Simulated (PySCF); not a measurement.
Run report: Si₃H₈O, NMR shielding calculation

- system: Si₃H₈O
- method: GIAO PBE0/pcSseg-1 NMR shielding, non-relativistic, gas phase (PySCF 2.14.0)

The geometry comes from this level: GFN2-xTB, MD frame at 800 fs, 200 K. It belongs to a series of runs on one base structure; here: MD frame at 800 fs, 200 K. Figures and captions count atoms from 1; the log counts them from 0 in places.

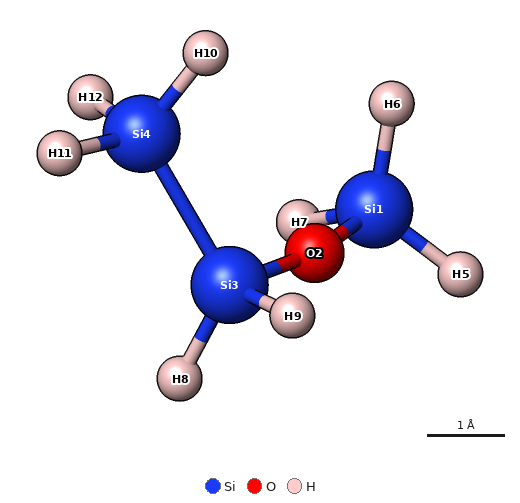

Figure 1. The structure (ball-and-stick view, seen at a tilt; atoms are numbered from 1 in the order of the input). Bond lengths as drawn: H–Si 1.41 to 1.54 Å, O–Si 1.61 to 1.70 Å and Si–Si 2.30 Å.

## The input
```
{"job": {"kind": "nmr", "xc": "PBE0", "basis": "pcSseg-1", "pop": false}, "charge": 0, "multiplicity": 1}
Si     1.421600     1.171400     0.419500
O      0.615600    -0.216500     0.556400
Si    -0.466900    -1.523600     0.463700
Si    -2.534600    -0.507700     0.493400
H      2.733900     0.878200     0.849800
H      0.623800     2.059500     1.223100
H      1.364300     1.469400    -1.026700
H      0.018200    -2.309700    -0.676000
H     -0.249300    -2.355500     1.699200
H     -2.823900     0.162400     1.741300
H     -3.615600    -1.593900     0.378600
H     -2.707300     0.401300    -0.596000
```

The first line tells a small driver script what to run in PySCF; the rest is the geometry in Å.

Launch command:
```bash
OMP_NUM_THREADS=1 python <driver script> task.json out
```

## Log
```
coarse grid: 10920 points
cycle   1  E = -947.9144395108  dE =  6.176e-02  |g| = 7.791e-01  |ddm| = 3.037e+00
cycle   2  E = -947.6436423431  dE =  2.708e-01  |g| = 1.403e+00  |ddm| = 1.994e+00
cycle   3  E = -948.0216560978  dE = -3.780e-01  |g| = 6.742e-02  |ddm| = 1.540e+00
cycle   4  E = -948.0225934829  dE = -9.374e-04  |g| = 2.124e-02  |ddm| = 1.015e-01
cycle   5  E = -948.0226964217  dE = -1.029e-04  |g| = 2.267e-03  |ddm| = 2.933e-02
cycle   6  E = -948.0226978286  dE = -1.407e-06  |g| = 8.294e-04  |ddm| = 3.957e-03
final grid: 89968 points
cycle   7  E = -948.0536020879  dE = -4.528e-06  |g| = 6.857e-03  |ddm| = 1.059e-02
cycle   8  E = -948.0535891142  dE =  1.297e-05  |g| = 1.095e-02  |ddm| = 1.226e-02
cycle   9  E = -948.0536095508  dE = -2.044e-05  |g| = 4.073e-04  |ddm| = 8.099e-03
cycle  10  E = -948.0536095819  dE = -3.109e-08  |g| = 5.509e-05  |ddm| = 4.520e-04
cycle  11  E = -948.0536095825  dE = -6.546e-10  |g| = 9.779e-06  |ddm| = 6.933e-05
```

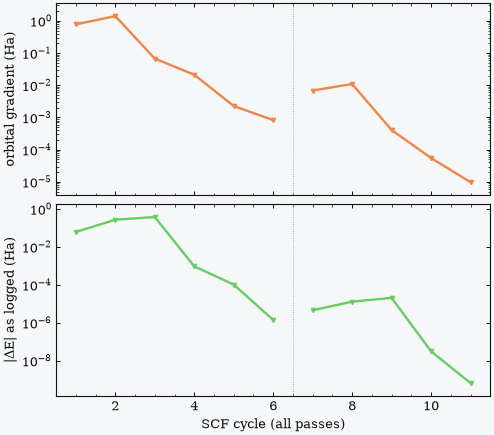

Figure 2. Convergence of the self-consistent field: orbital gradient and size of the energy change against the SCF cycle. The dotted line marks the change from a coarse to the final integration grid. The first 6 cycles use a coarse grid, the final grid takes over at cycle 7, and the field converges after 11 cycles in all.

```
converged SCF energy = -948.0536095825

GIAO shielding tensors (ppm)
atom      isotropic    diamagn.    paramagn.     s11        s22        s33       span
  0 Si     388.013     881.043    -493.030    348.656    361.575    453.807    105.150
  1 O      348.078     401.192     -53.114    222.744    399.515    421.975    199.231
  2 Si     366.857     878.932    -512.075    300.700    342.306    457.565    156.865
  3 Si     468.278     880.499    -412.221    457.339    461.883    485.613     28.274
  4 H       26.994      30.180      -3.186     23.298     25.260     32.424      9.126
  5 H       26.599      30.881      -4.282     22.648     25.556     31.593      8.944
  6 H       26.269      30.477      -4.208     22.785     24.958     31.064      8.278
  7 H       25.904      29.174      -3.270     22.358     24.785     30.569      8.211
  8 H       25.649      28.099      -2.450     22.464     24.638     29.844      7.380
  9 H       28.297      29.703      -1.406     25.319     26.254     33.319      8.000
 10 H       27.617      27.437       0.180     24.860     25.078     32.912      8.052
 11 H       28.650      30.556      -1.906     25.457     26.623     33.871      8.414
```

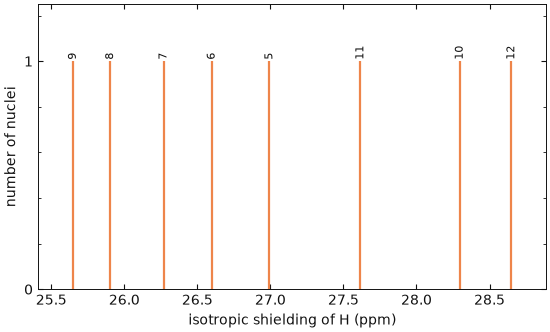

Figure 3. Isotropic shieldings of the hydrogen nuclei in this fixed geometry, labelled by atom number; shielding grows to the right, so chemical shift grows to the left. The least shielded is H9 (25.6 ppm), the most shielded H12 (28.6 ppm).

## Results in brief

```csv
quantity,value
outcome,converged
total energy,−948.053610 hartree
HOMO,−7.87 eV
LUMO,−0.56 eV
dipole moment,0.28 D
"isotropic shielding, Si",366.9 to 468.3 ppm
"isotropic shielding, O",348.1 ppm
"isotropic shielding, H",25.6 to 28.6 ppm
hardware,"1 CPU thread, shared host"
wall time,21 s
peak memory,0.64 GiB
```

Hardware: one thread of Intel Xeon at 2.5 GHz. The machine was shared with other jobs.
